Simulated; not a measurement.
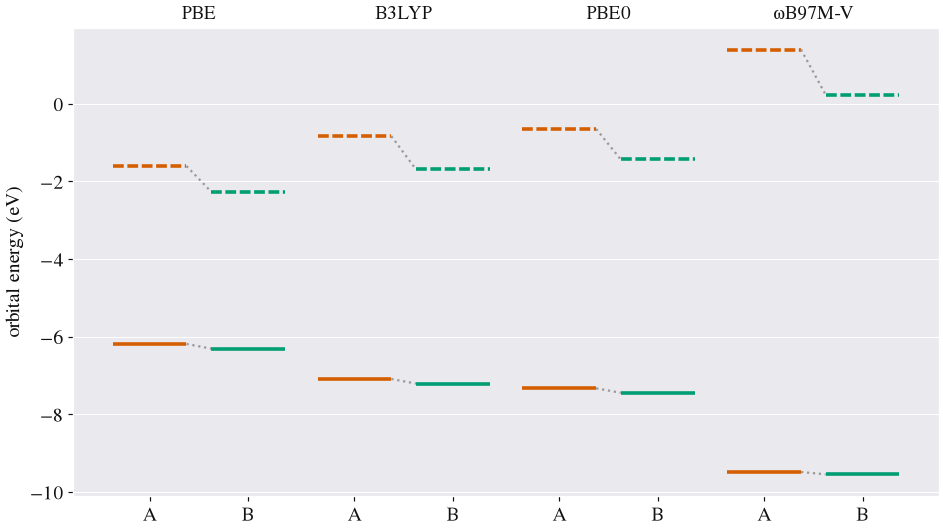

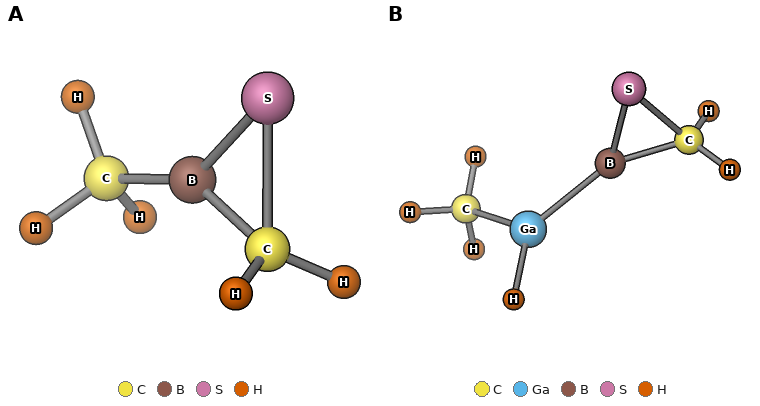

One change: A, C₂H₅BS (SMILES CB1CS1), becomes B, C₂H₆BGaS (SMILES [CH3][GaH][B]1CS1). CH₃ on B is replaced by CH₄Ga (bound through Ga). HOMO (solid) and LUMO (dashed) computed in def2-TZVPP at PBE0-D4/def2-TZVP geometries, both minima by their frequencies, gas phase. Empty levels above zero depend strongly on the basis.

Q: What does the change do to HOMO and LUMO?

A: PBE: the HOMO falls by 0.12 eV, the LUMO falls by 0.66 eV, and the separation goes from 4.58 to 4.05 eV. B3LYP: the HOMO falls by 0.12 eV, the LUMO falls by 0.86 eV, and the separation goes from 6.26 to 5.52 eV. PBE0: the HOMO falls by 0.12 eV, the LUMO falls by 0.79 eV, and the separation goes from 6.68 to 6.01 eV. ωB97M-V: the HOMO falls by 0.06 eV, the LUMO falls by 1.16 eV, and the separation goes from 10.88 to 9.78 eV.

Q: Do the functionals agree on the effect?

A: They agree on the direction for both levels; the HOMO shift lies between −0.12 and −0.06 eV and the LUMO shift between −1.16 and −0.66 eV, while the separations themselves differ by up to 6.3 eV between functionals.

Note: one conformer of each flexible molecule.
